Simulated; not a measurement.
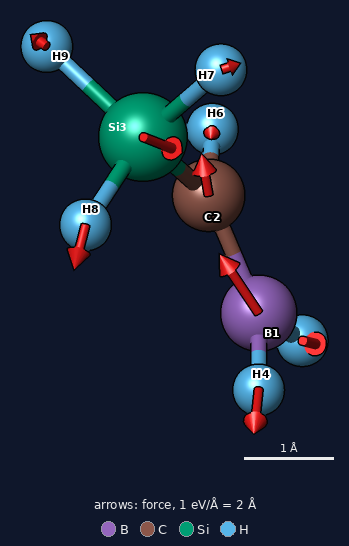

Starting geometry of CH$_{6}$BSi (charge −1) with the computed forces as red arrows. Style: ball-and-stick. Shown from a free direction.

These are results of RKS PBE0-D4/def2-TZVPD, not measurements.

The input:
```yaml
crystal:
  periodic: [false, false, false]
  atoms:
    - {symbol: B, position_ang: [-0.854810, 0.796840, -1.222410]}
    - {symbol: C, position_ang: [-0.087340, 0.696120, 0.020520]}
    - {symbol: Si, position_ang: [0.601400, -0.797680, 0.808360]}
    - {symbol: H, position_ang: [-1.163080, -0.165590, -1.875200]}
    - {symbol: H, position_ang: [-1.237050, 1.856160, -1.658170]}
    - {symbol: H, position_ang: [0.165970, 1.617340, 0.562680]}
    - {symbol: H, position_ang: [2.025600, -1.199400, 0.493290]}
    - {symbol: H, position_ang: [-0.124920, -2.074420, 0.559960]}
    - {symbol: H, position_ang: [0.674240, -0.729370, 2.310960]}
basis:
  gaussian: {orbitals: def2-TZVPD}
total_charge: -1
hamiltonian: {xc: pbe0, dispersion: d4}
relax: {f_tol: 0.005, max_steps: 200}
```

Launched with:
```bash
dft run in.yaml --threads 2 --pin off --events-out ev --progress --plain --max-ram 4352MiB
```

Is this structure relaxed? If not, where do the atoms go?

Answer. It isn't relaxed: the largest force vector, on B atoms, is 0.43 eV/Å. The final displacements have little in common with the starting forces (cosine between the two patterns 0.07). Over 10 geometry steps the energy falls by 5.04 kJ/mol. Largest force component: 0.38 eV/Å at the start, 0.0014 eV/Å at the end. H4 moves most after the best rigid fit: 0.39 Å. Largest moves by element: H 0.39 Å, C 0.16 Å, B 0.12 Å, Si 0.04 Å. Among the contacts that change: C2–Si3 1.824 → 1.804 Å, B1–H4 1.203 → 1.220 Å, B1–H5 1.208 → 1.223 Å, Si3–H8 1.490 → 1.501 Å. Among the angles between lasting bonds that change: B1–C2–Si3 128.4° → 122.9°, Si3–C2–H6 112.7° → 116.6°, C2–Si3–H8 116.5° → 112.9°. Among other motions, groups turn about C2–Si3 by about 25°.

Cost: the PBE0-D4/def2-TZVPD relaxation behind this (9 atoms in its input) took 40 s on 2 threads of Arm Neoverse V1. The host was shared, and the program was a development build.
